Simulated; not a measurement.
A series of calculations on HC$_{16}$

Part 1: Relaxation

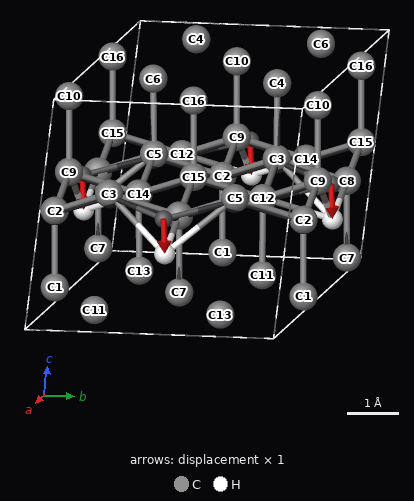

This is a relaxation of a defect cell of composition HC16. The starting structure is drawn faded, the final one solid; red arrows show the displacements, at their true length.

Style: ball-and-stick. Shown: the conventional cell (2 times the calculation's cell) (origin shifted), slightly off an axis. Lengths and directions refer to the drawn axes.

It is an interstitial H in diamond C. The run prepares the start of a later molecular dynamics calculation, from a guessed geometry.

Method: DFT LDA, scalar-relativistic, plane waves, PAW. Set-up: plane-wave cutoff 420 eV; k-point mesh 3 × 3 × 3; occupations fermi dirac; smearing width 0.05 eV; collinear spin; atoms relaxed in a fixed cell; force threshold 0.08 eV/Å; at most 25 steps.

### Atoms of which element are displaced furthest, and by how much?

Hydrogen: up to 0.71 Å, against 0.06 Å for carbon.

### What happened in the run?

The atom that moves furthest is the H atom (0.71 Å along [−1 0 −3]). Largest moves by element: H 0.71 Å, C 0.06 Å. The cell doesn't change. Near-neighbour distances that change, for instance: C–H 2.303 → 1.551 Å, C–H 1.451 → 1.805 Å, C–H 1.486 → 1.805 Å, C–H 1.513 → 1.805 Å. After 6 accepted moves (7 points after the start) the energy has fallen by 0.725 eV per cell of the calculation. Largest force component: 1.4 eV/Å at the start, 0.024 eV/Å at the end. 1 step only repeated the SCF at the same geometry. The program noted that the starting moments weren't kept.

Limits of the set-up: the k-point mesh is coarse for a cell with partly filled bands; the periodic images lie only 5.0 Å apart, so the values are limited by the cell's size.

Part 2: Dynamics

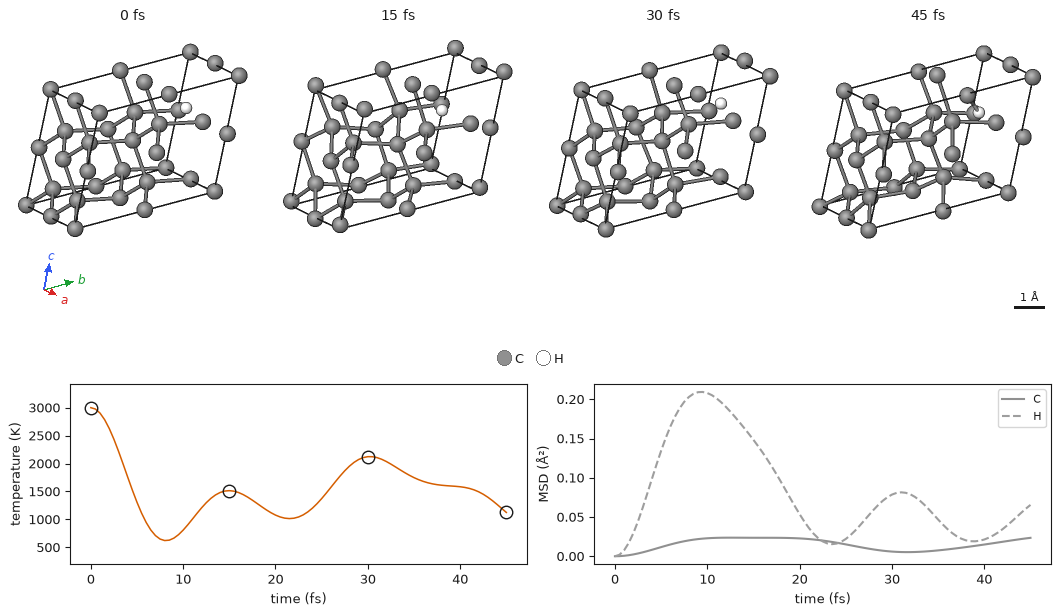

Molecular dynamics of C with an interstitial H (17 atoms in the cell), 45 fs long. Frames and the history of the run. The picture is a ball-and-stick view of the reduced simulation cell, seen slightly off an axis. Bonds to atoms that aren't drawn are left out. Lengths and directions refer to the drawn axes.

Method: DFT LDA, scalar-relativistic, plane waves, PAW. Settings: plane-wave cutoff 420 eV; k-point mesh 3 × 3 × 3; Fermi-Dirac smearing 0.05 eV; spin collinear; constant energy (NVE); velocities drawn for 3000 K; time step 0.5 fs.

Describe the run.

Answer. Root-mean-square distances from the starting positions over the second half, with the common drift of all atoms taken out: H 0.21 Å, C 0.11 Å. The run lasts only 45 fs, too short to tell vibration from diffusion. Bond changes: 2 C–H bonds break between 15 fs and 26 fs; 2 C–H bonds form between 30 fs and 41 fs. The mean temperature in the second half is 1641 K (standard deviation 306 K). The first frame carries almost no forces, so kinetic energy first flows into potential energy: the temperature drops from 3000 to 622 K within 8 fs, and without a thermostat its mean stays below the start. The potential energy in the second half lies on average 166 meV per atom above the first frame.

Limits of the set-up: the k-point mesh is coarse for a cell with partly filled bands; the periodic images lie only 5.0 Å apart, so the values are limited by the cell's size.

Cost: 7 min on 1 thread of Intel(R) Xeon(R) Platinum 8488C (Sapphire Rapids) (shared host), peak memory 0.4 GiB.

Part 3: Dynamics

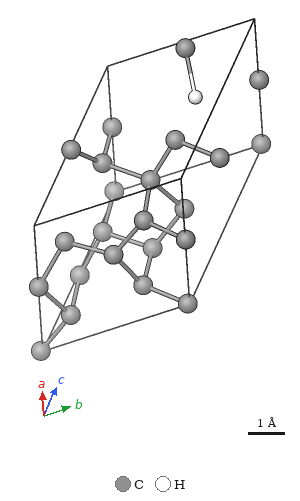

Starting frame of a dynamics run of C with an interstitial H (17 atoms in the cell). It starts from the last geometry of an earlier run, with fresh velocities. The picture is a ball-and-stick view of the reduced simulation cell, seen from a free direction. Bonds to atoms that aren't drawn are left out. Lengths and directions refer to the drawn axes.

These are results of DFT LDA, scalar-relativistic, plane waves, PAW, not measurements.

Input
```yaml
crystal:
  lattice:
    - [0.0, 3.57, 3.57]
    - [3.57, 0.0, 3.57]
    - [3.57, 3.57, 0.0]
  atoms:
    - { symbol: C, position: [0.01402007, -0.00956948, -0.00575848] }
    - { symbol: C, position: [0.11890453, 0.15398346, 0.0881334] }
    - { symbol: C, position: [0.00483032, 0.01877474, 0.46694925] }
    - { symbol: C, position: [0.14538505, 0.11775899, 0.59865048] }
    - { symbol: C, position: [-0.02674572, 0.54129062, -0.02640544] }
    - { symbol: C, position: [0.11890212, 0.62288626, 0.13574733] }
    - { symbol: C, position: [0.01205819, 0.50447338, 0.48768084] }
    - { symbol: C, position: [0.11128147, 0.66623197, 0.60822533] }
    - { symbol: C, position: [0.51684736, 0.0053964, -0.00438355] }
    - { symbol: C, position: [0.63075225, 0.10695653, 0.15942838] }
    - { symbol: C, position: [0.52805136, -0.01660327, 0.50485265] }
    - { symbol: C, position: [0.63836368, 0.12407697, 0.64006704] }
    - { symbol: C, position: [0.4967961, 0.47338671, 0.07408059] }
    - { symbol: C, position: [0.59835476, 0.642964, 0.1586937] }
    - { symbol: C, position: [0.51498467, 0.50323525, 0.51915961] }
    - { symbol: C, position: [0.62200677, 0.6113776, 0.65417753] }
    - { symbol: H, position: [0.81705275, 0.71852799, 0.73661331], spin: 1.0 }
magnetization:
  spin_polarized: true
basis:
  ecutwfc: 420.0
kpoints:
  mp_grid: { grid: [3, 3, 3] }
hamiltonian:
  xc: lda
scf:
  occupations: { method: fermi_dirac, width: 0.05 }
  lower_state_search: "off"
md:
  timestep: 0.75
  n_steps: 50
  ensemble: nvt_langevin
  temperature: 2100.0
  initial_velocities: maxwell_boltzmann
  seed: 692901
  friction: 0.05
```

Launched with:
```bash
dft run input.yaml --threads 1 --pin off --max-ram 3072MiB --backend cpu --events-out ev --progress --plain --runs-dir out
```

> What does the trajectory do?

Over the second half the temperature averages 1658 K (spread ±193 K). The potential energy in the second half lies on average 11.1 meV per atom below the first frame. In the second half of the run the atoms are, in the root-mean-square, this far from where they began (common drift taken out): H 0.50 Å, C 0.20 Å. The run lasts only 38 fs, too short to tell vibration from diffusion. Bond changes: one C–H contact opens and closes in turn; one C–H bond breaks at about 18.8 fs; 2 C–H bonds form between 35 fs and 36 fs.

Along the run (each row but the first and the last is the mean over the interval that it begins):

| time (fs) | potential energy (meV/atom) | T (K) |
| --- | --- | --- |
| 0.0 | 0.0 | 1976 |
| 3.8 | 82.3 | 1257 |
| 7.5 | 83.4 | 1361 |
| 11.2 | 14.4 | 1793 |
| 15.0 | -24.1 | 2248 |
| 18.8 | 19.7 | 1603 |
| 22.5 | -12.2 | 1663 |
| 26.2 | -51.0 | 1713 |
| 30.0 | -29.5 | 1762 |
| 33.8 | 9.1 | 1616 |
| 37.5 | 31.2 | 1325 |

The paths of the atoms:

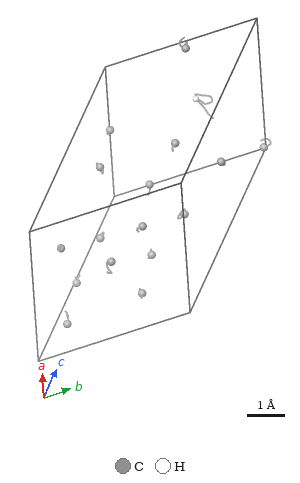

Limits of the set-up: the k-point mesh is coarse for a cell with partly filled bands; the periodic images lie only 5.0 Å apart, so the values are limited by the cell's size.

The run took 11 min on 1 thread of Intel(R) Xeon(R) Platinum 8488C (Sapphire Rapids), on a shared host, peak memory 0.45 GiB.
